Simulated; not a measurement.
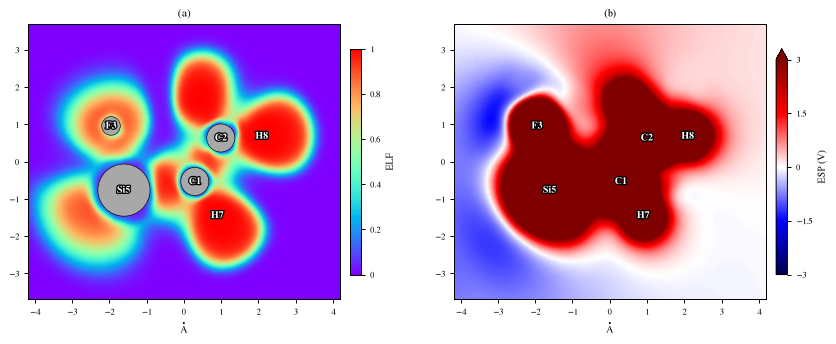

*C$_{2}$H$_{4}$FNaSi. (a) electron localisation function; (b) electrostatic potential on the plane of atoms C2, C1 and Si5. Grey discs cover the atomic cores in the ELF map.*

Geometry: r2SCAN-D4/def2-SVP.

Level of theory: isolated molecule in a Gaussian basis; Kohn-Sham density functional theory, functional PBE0.

| atom | x (Å) | y (Å) | z (Å) |
| --- | --- | --- | --- |
| C | -1.5121 | -0.6026 | 0.3562 |
| C | -1.4310 | -1.7656 | -0.3434 |
| F | -1.4511 | 0.6826 | -2.0193 |
| Na | -3.2922 | -0.4207 | -1.7345 |
| Si | -1.6318 | 1.1777 | -0.3378 |
| H | -0.2394 | 1.6725 | 0.0086 |
| H | -1.6887 | -0.7074 | 1.4409 |
| H | -1.4939 | -2.7542 | 0.1285 |
| H | -1.1629 | -1.7603 | -1.4137 |

### Read the bonding off the picture.

The plane passes through C, F, Si and H nuclei.
C–C (1.36 Å): the ELF peaks at about 0.90 between the atoms (a covalent bond).
Si–F (1.76 Å): the ELF peaks at about 0.85 in the valence shell of F, 0.6 Å from its nucleus, and is about 0.55 at the midpoint.
C–Si (1.91 Å): the ELF peaks at about 0.95 between the atoms (a covalent bond).
C–H (1.10 Å): the ELF climbs to about 1 towards the hydrogen, as it does in any bond to H; a covalent bond by its length.
Outside the dense part of the molecule the potential is most negative (−1.5 V) near F3.

Cost: the run behind this (9 atoms in its input) took 8.1 s of wall time on 2 threads of Intel Xeon at 2.7 GHz. Command: `dft run input.yaml --threads 2 --pin off --max-ram 4350MiB --events-out events.jsonl --progress --plain --runs-dir runs`. The host was shared, and the program was a development build.
